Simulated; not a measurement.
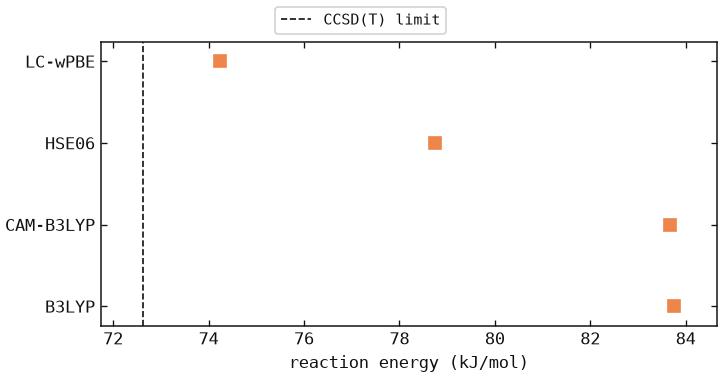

Electronic reaction energy of CH₃BrZn ([CH3][Zn][Br]) + Si₂H₄OClF (O[Si](F)([SiH3])Cl) → ZnBrF ([F][Zn][Br]) + CH₇ClOSi₂ (C[Si](O)([SiH3])Cl) (SMILES in brackets) at several levels (functionals in def2-TZVPP unless a basis is named), isolated molecules at PBE0-D4 triple-zeta geometries, minima by their frequencies, no zero-point or thermal terms. The line is frozen-core CCSD(T) at the basis limit (MP2 extrapolated from triple and quadruple zeta, plus CCSD(T) less MP2 in a smaller set). Choice of cores on heavy atoms: Zn/Cu 3s3p. The limit lies 7.2 kJ/mol from CCSD(T)/def2-TZVPP, so the line itself is uncertain by a part of that.

Question: What do zero-point energy and temperature add?

Answer: Zero-point change 0.3 kJ/mol; at 298.15 K and 1 bar the CCSD(T) limit plus thermal terms gives an enthalpy of reaction of 73.7 and a free energy of 74.4 kJ/mol (harmonic PBE0-D4 modes, ideal gas).

Question: Give the values.

Answer:
| level | kJ/mol | less CCSD(T) limit |
| --- | --- | --- |
| LC-wPBE | 74.2 | 1.6 |
| HSE06 | 78.7 | 6.1 |
| CAM-B3LYP | 83.7 | 11.0 |
| B3LYP | 83.8 | 11.1 |
| CCSD(T) limit | 72.6 | 0.0 |

Known limits of this run: no scalar relativity up to krypton; outer-core shells are correlated without core-valence functions, which makes the correlated values less sure.
